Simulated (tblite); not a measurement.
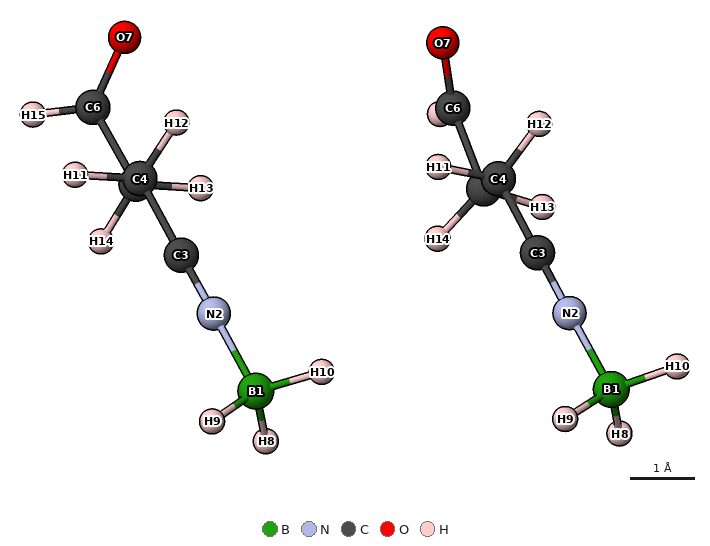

Two geometries of C₄H₈BNO, drawn at one scale. One is the start of a relaxation, the other its converged end. A ball-and-stick model, seen from a free direction.

Computed with GFN2-xTB geometry optimisation, gas phase (tblite). 

> Which geometry has the lower energy?

The right one is the relaxed one. The energy falls by 25.7 kJ/mol in 86 geometry steps. An H atom moves most after the best rigid fit: 0.99 Å. Largest moves by element: H 0.99 Å, O 0.76 Å, C 0.15 Å, B 0.05 Å, N 0.02 Å. Near-neighbour distances that change, for instance: C–C 1.482 → 1.436 Å, B–N 1.502 → 1.462 Å, C–O 1.220 → 1.196 Å, C–H 1.090 → 1.107 Å. Bond angles that change, for instance: C–C–H 119.5° → 113.1°, C–C–O 120.6° → 125.2°, N–B–H 109.5° → 105.1°. Among other motions, groups turn about C–C by about 65°. The run took 0.74 s on 1 thread of Arm Neoverse N1 (shared host).
